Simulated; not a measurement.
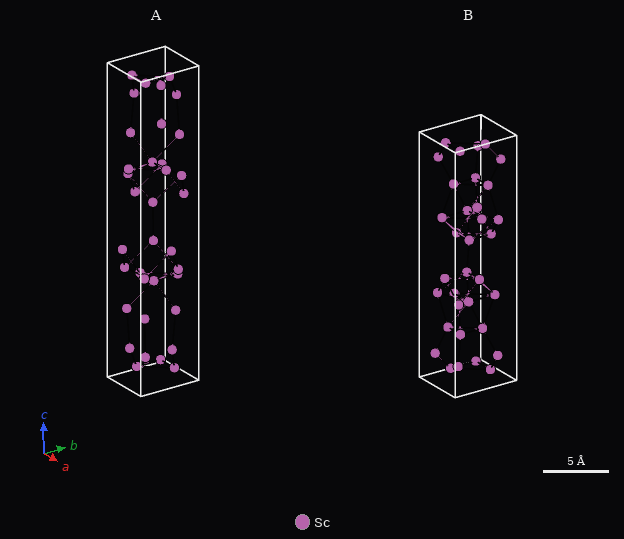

Two geometries of crystalline Sc (built on the alpha-boron_166 type) (coarse preliminary run), drawn at one scale. One is the start of a relaxation, the other its converged end. The picture is a ball-and-stick view of the conventional cell (3 times the calculation's cell), seen slightly off an axis. Lengths and directions refer to the drawn axes.

These are results of DFT r2SCAN, scalar-relativistic, plane waves, PAW, not measurements. (plane-wave cutoff 500 eV; k-point mesh 3 × 3 × 3; occupations gaussian; smearing width 0.1 eV; no spin polarisation; cell and atoms relaxed; force threshold 0.04 eV/Å; at most 70 steps)

Which one is relaxed?

Answer. Structure A is the relaxed one. Case: alpha-boron type (R-3m, No. 166). After 9 accepted moves (10 points after the start) the energy has fallen by 837 meV per atom. The largest force component goes from 2.5 to 0.02 eV/Å. Pressure: 13.28 GPa at the start and −0.02 GPa at the end. At 1 point the geometry stayed and the basis and grid were re-selected for the new cell (energy shift of 3.8 meV per atom at most each time). The largest moves relative to the cell, 0.74 Å, are those of Sc atoms. The drawn cell changes as follows: a = b 7.563 → 7.116 Å (−5.9 %), c 19.347 → 24.820 Å (+28.3 %); the volume changes by +13.6 %. Some distances before and after: Sc–Sc 4.866 → 3.306 Å, Sc–Sc 2.697 → 3.809 Å, Sc–Sc 2.570 → 3.113 Å, Sc–Sc 2.768 → 3.223 Å. Bonds break: Sc–Sc (2.70 → 3.81 Å). Among the angles between lasting bonds that change: Sc–Sc–Sc 58.1° → 77.9°, Sc–Sc–Sc 107.0° → 87.2°, Sc–Sc–Sc 107.0° → 126.1°. The space group stays R-3m (No. 166).

Timing: the r2SCAN cell relaxation behind this (12 atoms in its input) needed 3.5 min on 4 threads (processor not recorded). The program was a development build.
